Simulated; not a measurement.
# GaAs4: single-point calculation

The run: single-point calculation of GaAs4 (5 atoms in the cell). Method and program: DFT, PBE, plane waves, PAW.

The structure was made by a generator, so it may or may not be a known phase.

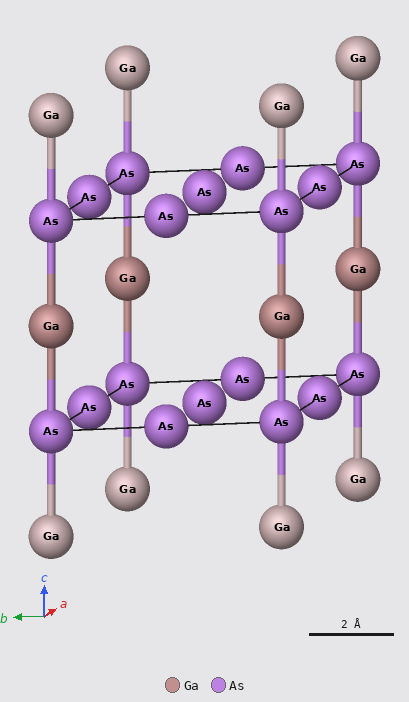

**Figure 1.** The structure (ball-and-stick view of the cell of the calculation, seen at an oblique angle; neighbours outside the cell are drawn fainter). An atom can appear more than once, as a periodic image.

Input file:
```yaml
crystal:
  lattice:
    - [5.6137059684, 0.0, 0.0]
    - [-2.8068529842, 4.861611978, 0.0]
    - [0.0, 0.0, 5.1551898826]
  atoms:
    - { symbol: Ga, position: [0.0, 0.0, 0.5] }
    - { symbol: As, position: [0.5, 0.0, 0.0] }
    - { symbol: As, position: [0.0, 0.5, 0.0] }
    - { symbol: As, position: [0.5, 0.5, 0.0] }
    - { symbol: As, position: [0.0, 0.0, 0.0] }
basis:
  ecutwfc: 420
kpoints:
  mp_grid: { grid: [12, 12, 8] }
hamiltonian:
  xc: pbe
scf:
  occupations: { method: gaussian, width: 0.1 }
  max_iter: 100
output:
  forces: true
  eigenvalues: true
  stress: true
ecutwfc: 400
```

Run on 1 thread of Intel Xeon @ 2.50GHz (Skylake/Cascade Lake), 189 GiB of memory available, shared host.

Command:
```bash
dft run input.yaml --threads 1 --pin off --max-ram 2560MiB --backend cpu --events-out ev --progress --plain --runs-dir out
```

What the program printed:
```
Error: YAML parse error: error: line 25 column 1: unknown field `ecutwfc`, expected one of crystal, accuracy, basis, kpoints, hamiltonian, magnetization, projection, total_charge, correlation, batch, efield, external_charges, scf, relax, neb, saddle, md, ramp, phonons, dielectric, real_time, elastic, magnetic_configurations, gw, evaluate, workflow, output, checkpoint, execution
  --> <input>:25:1
   |
23 |   eigenvalues: true
24 |   stress: true
25 | ecutwfc: 400
   | ^ unknown field `ecutwfc`, expected one of crystal, accuracy, basis, kpoints, hamiltonian, magnetization, projection, total_charge, correlation, batch, efield, external_charges, scf, relax, neb, saddle, md, ramp, phonons, dielectric, real_time, elastic, magnetic_configurations, gw, evaluate, workflow, output, checkpoint, execution
```

What the run reported:

| quantity | value |
| --- | --- |
| outcome | refused by the program |
| space group (tolerance 0.01 Å) | P6/mmm (191) |

What went wrong:

A setting was made wrong on purpose: a key of the basis section typed at the top level (`ecutwfc`). The program refused the input: “YAML parse error: error: line 25 column 1: unknown field `ecutwfc`, expected one of crystal, accuracy, basis, kpoints, hamiltonian, magnetization, projection, total_charge, correlation, batch, efield, external_charges, scf, relax, neb, saddle, md, ramp, phonons, dielectric, real_time, elastic, magnetic_configurations, …”

Timing: the run behind this (5 atoms in its input) lasted 0.05 s of wall time on one thread of Intel Xeon at 2.5 GHz (Skylake/Cascade Lake). The machine was shared, so the time is rough. The program was a development build.
